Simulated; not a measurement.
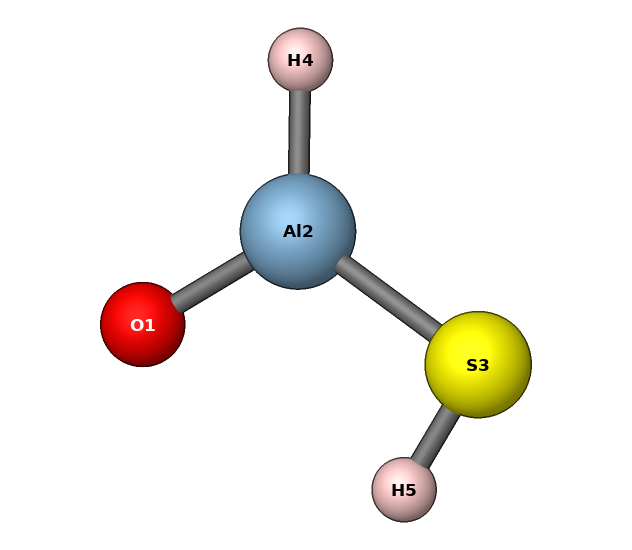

The questions are on Mulliken charges. The species is neutral and a spin doublet. Computed geometry: PBE0-D4/def2-TZVP optimisation. No frequency run is at hand to confirm it as a minimum. Method: UKS PBE0-D4/def2-TZVP.

List the Mulliken charges.

```tsv
atom	value (e)
O1	−0.30
Al2	0.52
S3	−0.33
H4	−0.07
H5	0.18
```

Mulliken values depend strongly on the basis set and can even reverse the polarity of a bond.

Cost: the PBE0-D4/def2-TZVP relaxation behind this (5 atoms in its input) took 45 s of wall time on 2 threads of Arm Neoverse V2. The host was shared, so the time is rough. The program was a development build.
